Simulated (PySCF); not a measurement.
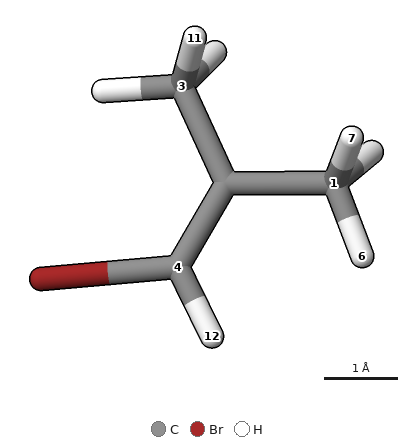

The input geometry (stick view, seen at an oblique angle; atoms are numbered from 1 in the order of the input). Bond lengths as drawn: Br–C 1.90 Å, C–C 1.32 to 1.50 Å and C–H 1.08 to 1.09 Å.

**NMR shielding calculation of C4H7Br**

- system: C4H7Br (1-bromo-2-methylpropene)
- method: GIAO LC-wPBE/pcSseg-1 NMR shielding, non-relativistic, gas phase (PySCF 2.14.0)

The geometry comes from this level: GFN2-xTB. It belongs to a series of runs on one base structure; here: LC-wPBE/pcSseg-1; grid level 4. Figures and captions count atoms from 1; the log counts them from 0 in places.

The input:
```
{"job": {"kind": "nmr", "xc": "LC-wPBE", "basis": "pcSseg-1", "pop": true, "grid": 4}, "charge": 0, "multiplicity": 1}
C      1.415904    -0.254526     0.151476
C     -0.069223    -0.153838    -0.030955
C     -0.636400     1.224341     0.069924
C     -0.778797    -1.248069    -0.263886
Br    -2.661231    -1.280645    -0.513193
H      1.761265    -1.281203     0.065199
H      1.696150     0.128380     1.131975
H      1.923744     0.350421    -0.598568
H     -1.713329     1.229648    -0.072122
H     -0.181276     1.868607    -0.681863
H     -0.411000     1.648304     1.048130
H     -0.344607    -2.232106    -0.332144
```

The first line tells a small driver script what to run in PySCF; the rest is the geometry in Å.

Machine: 1 CPU thread, shared host.

Launch command:
```bash
OMP_NUM_THREADS=1 python <driver script> task.json out
```

What the program printed:
```
coarse grid: 45360 points
cycle   1  E = -2729.9977153579  dE = -5.062e-01  |g| = 7.904e-01  |ddm| = 3.096e+00
cycle   2  E = -2730.0218611179  dE = -2.415e-02  |g| = 3.721e-01  |ddm| = 4.666e-01
cycle   3  E = -2730.0315100485  dE = -9.649e-03  |g| = 8.228e-02  |ddm| = 2.235e-01
cycle   4  E = -2730.0326017897  dE = -1.092e-03  |g| = 2.396e-02  |ddm| = 7.572e-02
cycle   5  E = -2730.0327451578  dE = -1.434e-04  |g| = 6.856e-03  |ddm| = 2.617e-02
cycle   6  E = -2730.0327616958  dE = -1.654e-05  |g| = 1.330e-03  |ddm| = 1.520e-02
cycle   7  E = -2730.0327626201  dE = -9.243e-07  |g| = 3.345e-04  |ddm| = 4.079e-03
final grid: 254576 points
cycle   8  E = -2730.0328348786  dE = -1.316e-07  |g| = 3.824e-04  |ddm| = 1.447e-03
cycle   9  E = -2730.0328349287  dE = -5.016e-08  |g| = 3.014e-04  |ddm| = 6.995e-04
cycle  10  E = -2730.0328349456  dE = -1.690e-08  |g| = 4.075e-05  |ddm| = 2.533e-04
cycle  11  E = -2730.0328349467  dE = -1.093e-09  |g| = 2.581e-05  |ddm| = 1.062e-04
cycle  12  E = -2730.0328349470  dE = -2.856e-10  |g| = 4.921e-06  |ddm| = 6.375e-05
```

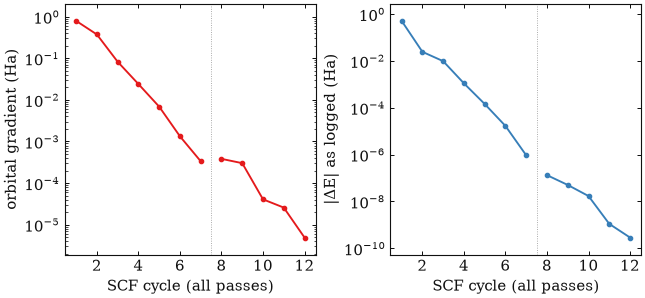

Convergence of the self-consistent field: orbital gradient and size of the energy change against the SCF cycle. The dotted line marks the change from a coarse to the final integration grid. The first 7 cycles use a coarse grid, the final grid takes over at cycle 8, and the field converges after 12 cycles in all.

```
converged SCF energy = -2730.0328349470

GIAO shielding tensors (ppm)
atom      isotropic    diamagn.    paramagn.     s11        s22        s33       span
  0 C      165.294     245.888     -80.594    151.365    153.156    191.361     39.996
  1 C       38.339     260.190    -221.851    -88.009     39.818    163.208    251.217
  2 C      169.239     244.947     -75.708    156.724    162.644    188.349     31.625
  3 C       68.806     249.678    -180.872    -26.227    114.099    118.545    144.772
  4 Br    2218.066    3122.286    -904.219   1687.392   2083.921   2882.887   1195.495
  5 H       29.878      30.117      -0.239     25.406     29.110     35.118      9.712
  6 H       29.976      29.346       0.630     26.077     27.940     35.910      9.833
  7 H       29.978      29.345       0.633     26.076     27.946     35.912      9.836
  8 H       28.972      29.224      -0.252     22.422     30.877     33.617     11.195
  9 H       30.231      29.005       1.226     26.238     27.853     36.604     10.365
 10 H       30.229      29.005       1.224     26.243     27.843     36.601     10.358
 11 H       25.928      30.880      -4.952     19.892     27.517     30.376     10.484
```

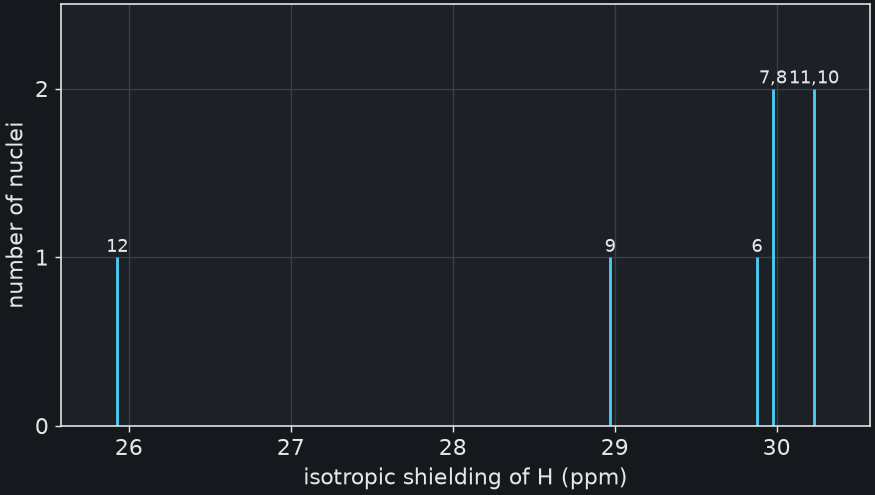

Isotropic shieldings of the hydrogen nuclei in this fixed geometry, labelled by atom number; shielding grows to the right, so chemical shift grows to the left. The least shielded is H12 (25.9 ppm), the most shielded H10 (30.2 ppm).

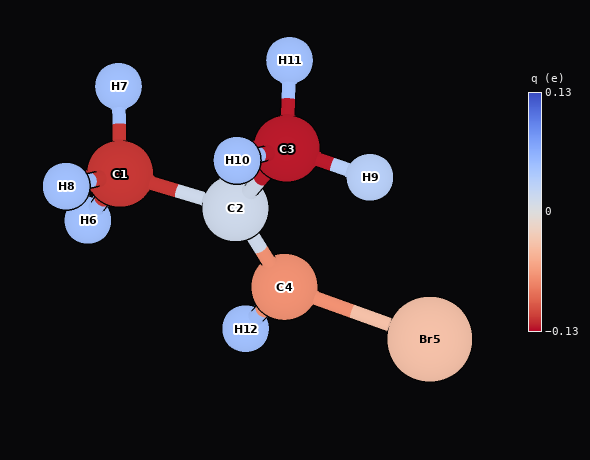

Hirshfeld charges, as the colour of each atom (ball-and-stick view, seen at a tilt; atoms are numbered from 1 in the order of the input). By element: C −0.12 to +0.01, Br −0.03 and H +0.03 to +0.05 e.

Summary:

```tsv
quantity	value
outcome	converged
total energy	−2730.032835 hartree
HOMO	−9.50 eV
LUMO	2.48 eV
dipole moment	2.18 D
isotropic shielding, C	38.3 to 169.2 ppm
isotropic shielding, Br	2218.1 ppm
isotropic shielding, H	25.9 to 30.2 ppm
wall time	26 s
peak memory	0.74 GiB
```

Notes:

Settings chosen away from the usual ones: LC-wPBE/pcSseg-1; grid level 4. Spin–orbit coupling is left out, which matters for the heavy atoms.

Hardware: one thread of Arm Neoverse V2. The machine was shared with other jobs.
